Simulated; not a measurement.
## Electronic structure of MoSe in real space

```
CELL_PARAMETERS angstrom
4.02101 0.00000 0.00000
-2.01050 3.48230 0.00000
0.00000 0.00000 6.81577
ATOMIC_POSITIONS crystal
Mo 0.00000 0.00000 0.00000
Mo 0.00000 0.00000 0.50000
Se 0.33333 0.66667 0.25000
Se 0.66667 0.33333 0.75000
```

Space group P6₃/mmc; started from the nickel arsenide prototype, which need not be the ambient phase; Hubbard U of 4.38 eV on Mo d only; spin-polarised.

Computed with DFT PBE+U, scalar-relativistic, plane waves, PAW.

Core electrons are frozen (PAW), and the valence fields are smoothed inside the atomic spheres.

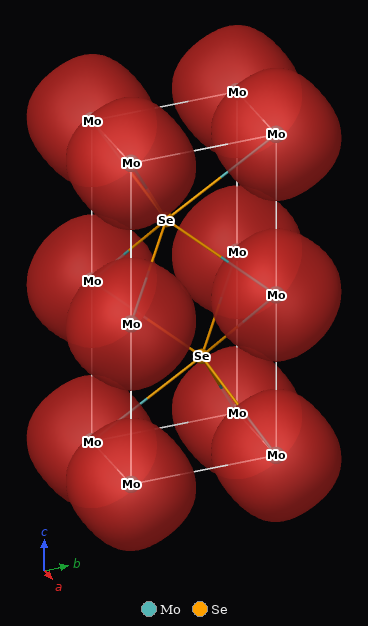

Figure 1. Isosurfaces of the magnetisation density (up minus down) at +0.1 (red) and −0.1 e/Å³ (blue), seen slightly off an axis. Sticks mark near contacts.

### Describe the spin distribution.

The largest spin moments sit on Mo: +3.4 μB (×2) in one cell of 4 atoms, with smaller moments on Se (up to −0.23 μB): parallel moments (a ferromagnetic arrangement) in this solution. The cell of the calculation (4 atoms) carries 8.0 μB of net spin moment. Only one sign reaches the isovalue.

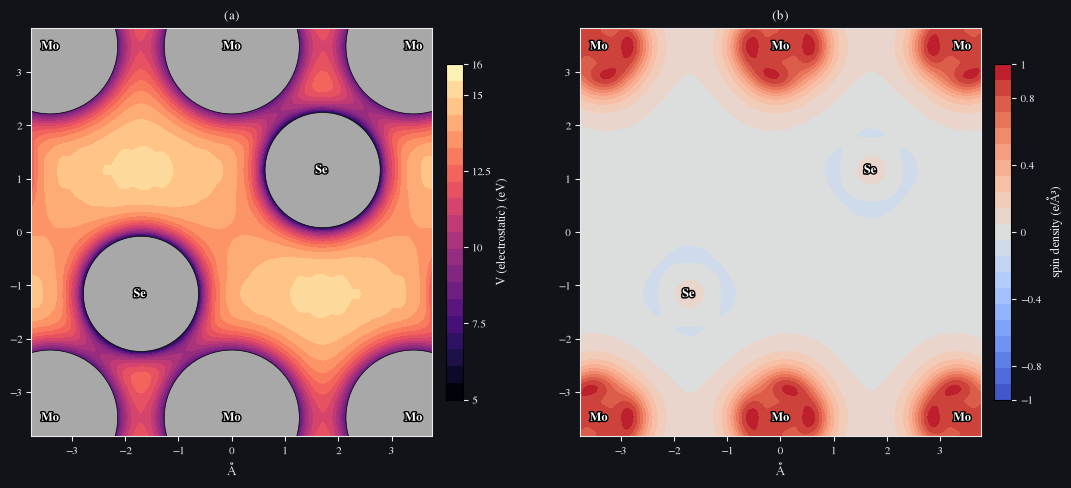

Figure 2. (a) electrostatic potential energy of an electron; (b) spin density (up minus down) on the (110) plane of the conventional cell. Grey discs cover the atomic cores in the potential map.

### Interpret the plot.

The section cuts through Mo and Se sites.

Outside the cores the potential energy rises away from the atoms and is highest about 2.3 Å from the nearest atoms; its zero is arbitrary.

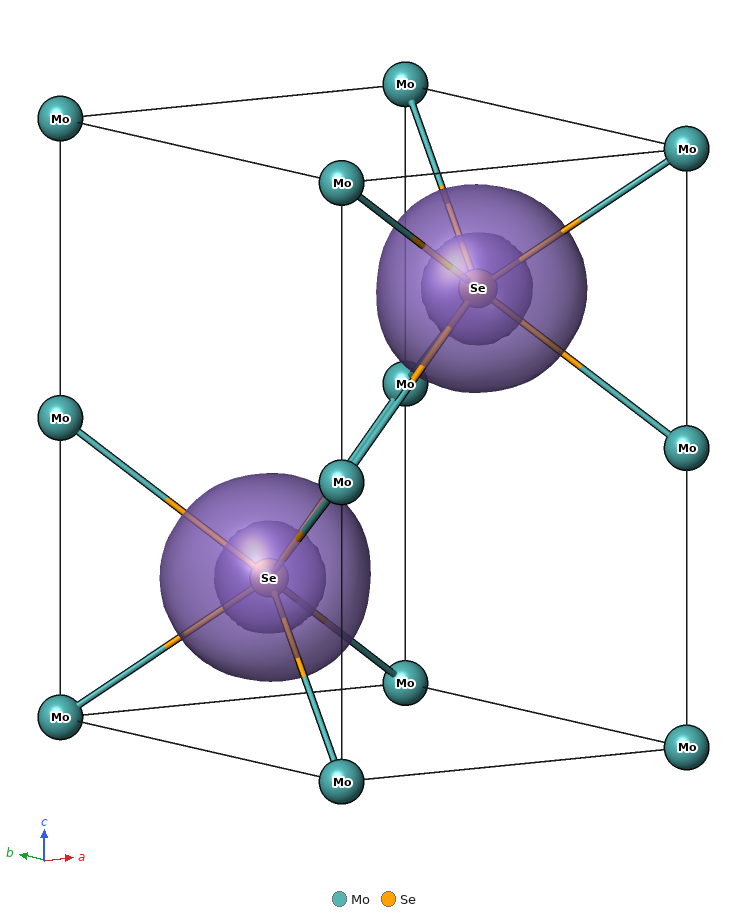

Figure 3. Isosurface of the ELF at 0.7 (purple), seen at an oblique angle. Core shells and regions of very low density are left out. Sticks mark near contacts.

### Identify the bonds, lone pairs and shells in this picture.

At this value the surface marks out two regions wrapped around Se (the valence shell of each), counted in one cell of 4 atoms. Any copies at cell faces, edges or corners count once.


Mo–Se (2.88 Å): the ELF is about 0.35 at the midpoint and 0.20 at its lowest between the atoms.

### Does the calculation make it a metal, or give it a gap?

It has no gap at the Fermi level in this calculation; for some compounds with open d or f shells that is a failure of the functional, or of the magnetic order tried, and not a property.

Cost: a run of the PBE+U cell relaxation behind this (4 atoms in its input) took 5.1 min of wall time on one thread of Intel Xeon at 2.5 GHz (Skylake/Cascade Lake), with a peak memory of 0.89 GiB. Command: `dft run input.yaml --threads 1 --pin off --max-ram 2560MiB --backend cpu --events-out ev --progress --plain --runs-dir out`. The host was shared with other jobs. The program was a development build.
